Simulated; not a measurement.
# The crystal structure of SnI₂

SnI₂ (space group Fm3̄m, No. 225), a = 7.606 Å. Cell and atoms were relaxed with LDA.

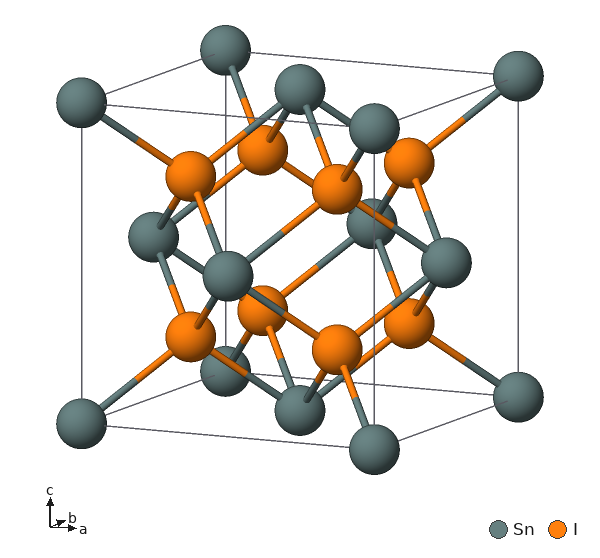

An atom on a face belongs half to this cell, one on an edge a quarter and one at a corner an eighth, since the neighbouring cells share it. That gives:

| element | place | drawn | share of each | atoms |
| --- | --- | --- | --- | --- |
| Sn | at a corner | 8 | 1/8 | 1 |
| Sn | on a face | 6 | 1/2 | 3 |
| I | inside | 8 | 1 | 8 |

So the cell holds 4 Sn and 8 I, which is four formula units of SnI₂.

Its volume is 439.98 Å³ and the atoms in it weigh 1490.08 u, so the density is 1490.08 × 1.6605 / 439.98 = 5.62 g/cm³.

This arrangement was built for the calculation; it isn't taken from a measured crystal.

Measured cost: 2.9 s on 8 threads of Arm Neoverse V2, shared host (cell relaxation, LDA, SnI2, 3 atoms, k-mesh 6×6×6, cutoff 420 eV).
